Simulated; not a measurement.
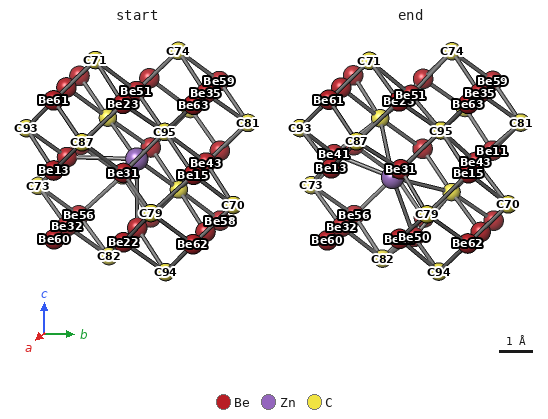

The structure of a defect cell of composition Be63ZnC31 before (left) and after (right) a relaxation, at one scale.

A ball-and-stick model of the atoms within 4.2 Å of the atom that moves most (axes of the cell of the calculation (origin shifted)), seen slightly off an axis.

All numbers below come from DFT, PBEsol, PAW, plane waves. (plane-wave cutoff 420 eV; k-point mesh 1 × 1 × 1; mesh shifted by (0.25, 0.25, 0.25); no spin polarisation; atoms relaxed in a fixed cell; force threshold 0.03 eV/Å; at most 80 steps)

Question: Describe what moved and what it gained.

Answer: The largest move is that of the Zn atom, 0.82 Å along [1 −1 −1]. Largest moves by element: Zn 0.82 Å, Be 0.35 Å, C 0.16 Å. The cell doesn't change. Near-neighbour distances that change, for instance: C–Zn 1.843 → 2.435 Å, Be–Zn 2.104 → 2.580 Å, Be–Zn 2.124 → 2.562 Å, Be–Zn 2.149 → 2.580 Å. Among the angles between lasting bonds that change: Be–Zn–Be 88.7° → 116.7°, Be–Zn–Be 89.9° → 116.7°, Be–Zn–Be 90.1° → 114.0°. The energy falls by 2.989 eV per cell of the calculation in 9 geometry steps. Largest force component: 2.3 eV/Å at the start, 0.0088 eV/Å at the end.

Time and hardware: the PBEsol relaxation behind this (95 atoms in its input) took 49 s of wall time on 7 threads of Arm Neoverse V2. The command was `dft run in.yaml --threads 7 --pin off --max-ram 13300MiB --runs-dir r --events-out ev --progress --plain`. The host was shared with other jobs. The program was a development build.
